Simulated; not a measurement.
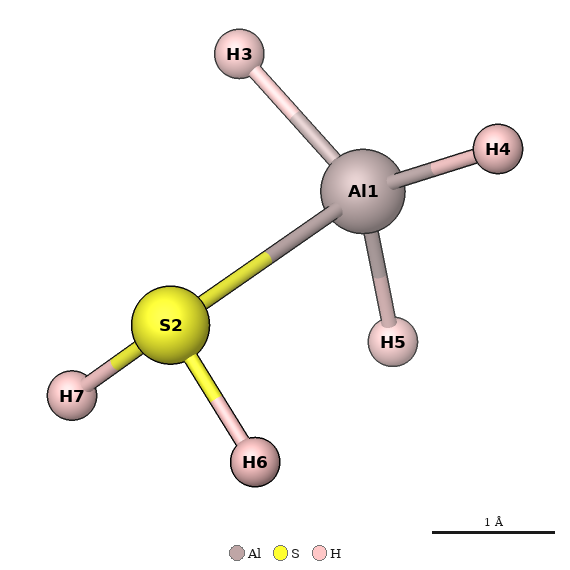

Orthographic view. Depth is shown by fading: the farther an atom, the more it takes the colour of the background. Computed geometry: PBE0-D4/def2-TZVP optimisation.

Give the geometry as a Z-matrix, atoms in numerical order, with these reference atoms: 2 to 1; 3 to 1, 2; 4 to 1, 3, 2; 5 to 1, 3, 4; 6 to 2, 1, 3; 7 to 2, 6, 1.

```
Al 
S    1   2.535
H    1   1.595   2    95.5
H    1   1.595   3   119.1   2   -99.3
H    1   1.597   3   118.5   4  -157.6
H    2   1.344   1    97.8   3   167.1
H    2   1.344   6    92.8   1    98.3
```

Run time: the PBE0-D4/def2-TZVP relaxation behind this (7 atoms in its input) took 4.1 s of wall time on 4 threads of Arm Neoverse V1. The host was shared with other jobs. The program was a development build.
